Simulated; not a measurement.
# Ge$_{19}$H$_{28}$: single-point calculation

Ge$_{19}$H$_{28}$ (Ge19H28 atom rod), set up with RKS B3LYP/pcseg-2.

The geometry comes from this level: PBE-D4/def2-SVP.

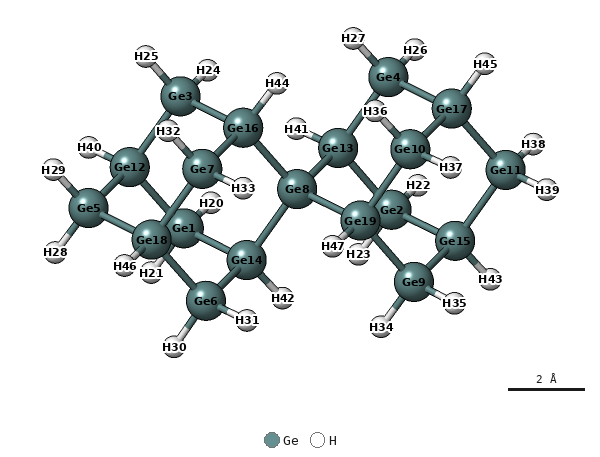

*The structure (ball-and-stick view, seen at a tilt; atoms are numbered from 1 in the order of the input). Sticks mark near contacts.*

Bond lengths as drawn: Ge–Ge 2.45 Å and Ge–H 1.56 Å.

Input
```yaml
crystal:
  periodic: [true, true, true]
  atoms:
    - {symbol: Ge, position_ang: [-2.839520, -0.005472, -2.786646]}
    - {symbol: Ge, position_ang: [-2.840973, 0.004613, 2.783543]}
    - {symbol: Ge, position_ang: [-0.006272, -2.837590, -2.785106]}
    - {symbol: Ge, position_ang: [0.009185, -2.841126, 2.787977]}
    - {symbol: Ge, position_ang: [-0.001618, -0.001132, -5.593267]}
    - {symbol: Ge, position_ang: [0.007742, 2.841396, -2.787059]}
    - {symbol: Ge, position_ang: [2.839516, 0.009516, -2.793273]}
    - {symbol: Ge, position_ang: [0.001215, 0.002159, 0.001242]}
    - {symbol: Ge, position_ang: [-0.010313, 2.838440, 2.793702]}
    - {symbol: Ge, position_ang: [2.840289, -0.008324, 2.787374]}
    - {symbol: Ge, position_ang: [0.000165, -0.001755, 5.593149]}
    - {symbol: Ge, position_ang: [-1.421093, -1.420465, -4.191202]}
    - {symbol: Ge, position_ang: [-1.418349, -1.422741, 1.398176]}
    - {symbol: Ge, position_ang: [-1.420169, 1.422402, -1.398346]}
    - {symbol: Ge, position_ang: [-1.424613, 1.415412, 4.194330]}
    - {symbol: Ge, position_ang: [1.422837, -1.416251, -1.400004]}
    - {symbol: Ge, position_ang: [1.421787, -1.421477, 4.193720]}
    - {symbol: Ge, position_ang: [1.418043, 1.422989, -4.196282]}
    - {symbol: Ge, position_ang: [1.419676, 1.422740, 1.403586]}
    - {symbol: H, position_ang: [-3.737049, -0.892262, -1.873129]}
    - {symbol: H, position_ang: [-3.772863, 0.863704, -3.682059]}
    - {symbol: H, position_ang: [-3.781432, -0.862911, 3.672930]}
    - {symbol: H, position_ang: [-3.731200, 0.895474, 1.866832]}
    - {symbol: H, position_ang: [-0.893390, -3.733066, -1.869886]}
    - {symbol: H, position_ang: [0.861856, -3.772861, -3.679467]}
    - {symbol: H, position_ang: [-0.860292, -3.774458, 3.683085]}
    - {symbol: H, position_ang: [0.897265, -3.738438, 1.875529]}
    - {symbol: H, position_ang: [-0.891812, 0.884849, -6.515436]}
    - {symbol: H, position_ang: [0.890551, -0.893032, -6.507884]}
    - {symbol: H, position_ang: [-0.861412, 3.778774, -3.678156]}
    - {symbol: H, position_ang: [0.898466, 3.734772, -1.873308]}
    - {symbol: H, position_ang: [3.768728, -0.862211, -3.690548]}
    - {symbol: H, position_ang: [3.741041, 0.896435, -1.883815]}
    - {symbol: H, position_ang: [-0.896452, 3.736696, 1.880303]}
    - {symbol: H, position_ang: [0.857099, 3.770837, 3.691825]}
    - {symbol: H, position_ang: [3.732367, -0.896828, 1.870201]}
    - {symbol: H, position_ang: [3.778814, 0.857462, 3.680487]}
    - {symbol: H, position_ang: [-0.885293, -0.892054, 6.515697]}
    - {symbol: H, position_ang: [0.890232, 0.892827, 6.507217]}
    - {symbol: H, position_ang: [-2.316428, -2.316102, -5.102478]}
    - {symbol: H, position_ang: [-2.299977, -2.307443, 0.462250]}
    - {symbol: H, position_ang: [-2.304199, 2.307123, -0.464690]}
    - {symbol: H, position_ang: [-2.320965, 2.307285, 5.108234]}
    - {symbol: H, position_ang: [2.308939, -2.299202, -0.466601]}
    - {symbol: H, position_ang: [2.316146, -2.315640, 5.107367]}
    - {symbol: H, position_ang: [2.310942, 2.317847, -5.110714]}
    - {symbol: H, position_ang: [2.302803, 2.309092, 0.470600]}
basis:
  gaussian: {orbitals: pcseg-2, fitting: {mean_field: def2-universal-jkfit}, point_charges: [{charge: -1.00, position_ang: [8.298, -0.499, -0.228]}]}
hamiltonian: {xc: {name: B3LYP}}
scf: {omitted_lower_state_checks: [starts]}
output: {forces: true}
```

Hardware: 11 CPU threads, shared host.

Launched with:
```bash
dft run in.yaml --threads 11 --pin off --events-out ev --progress --plain --max-ram 110592MiB --backend cuda --devices 0, --max-vram 75GiB
```

The program's output
```
Error: YAML parse error: error: line 2 column 3: crystal: missing field `lattice` (a structure is typed as `lattice` and `atoms`, a molecule's as `atoms` in Å alone, or read from a run's directory, `checkpoint`)
 --> <input>:2:3
  |
1 | crystal:
2 |   periodic: [true, true, true]
  |   ^ crystal: missing field `lattice` (a structure is typed as `lattice` and `atoms`, a molecule's as `atoms` in Å alone, or read from a run's directory, `checkpoint`)
3 |   atoms:
4 |     - {symbol: Ge, position_ang: [-2.839520, -0.005472, -2.786646]}
  |
```

What the run reported

```json
{"quantity": "outcome", "value": "refused by the program"}
```

The input was spoiled on purpose: periodic. The program refused the input: “YAML parse error: error: line 2 column 3: crystal: missing field `lattice` (a structure is typed as `lattice` and `atoms`, a molecule's as `atoms` in Å alone, or read from a run's directory, `checkpoint`) --> <input>:2:3 | 1 | crystal: 2 | periodic: [true, true, true] | ^ crystal: missing field `lattice` (a structure …”

The run behind this (47 atoms in its input) lasted 0.05 s of wall time on one NVIDIA H100 GPU, with 11 threads of AMD EPYC 7R13. The machine was shared, and the program was a development build.
